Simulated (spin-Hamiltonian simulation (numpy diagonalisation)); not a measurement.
# Magnetic moment of a spin-3/2 vacancy against temperature and field

Computed from a spin Hamiltonian for a spin-3/2 vacancy in a powder, as isolated centres without exchange between them. Spin S = 3/2; g = 2.0030; D = −8.78 MHz. χ is taken as moment over field at 1 T.

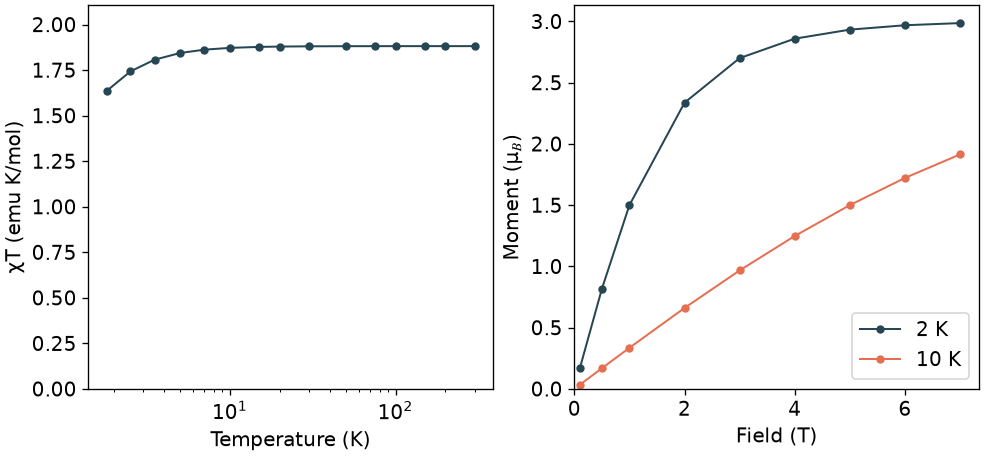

At 300 K χT is 1.881 emu K/mol, an effective moment of 3.88 μ_B. Free spins with S = 3/2 and these g values give the same: N_A μ_B² g² S(S + 1)/3k_B = 1.881. On cooling to 1.8 K it falls by 13 %. The field of 1 T used here begins to saturate the spins at such temperatures, which accounts for it. At 2 K and 7 T the moment is 2.99 μ_B, close to the saturation value g S = 3.00 μ_B.
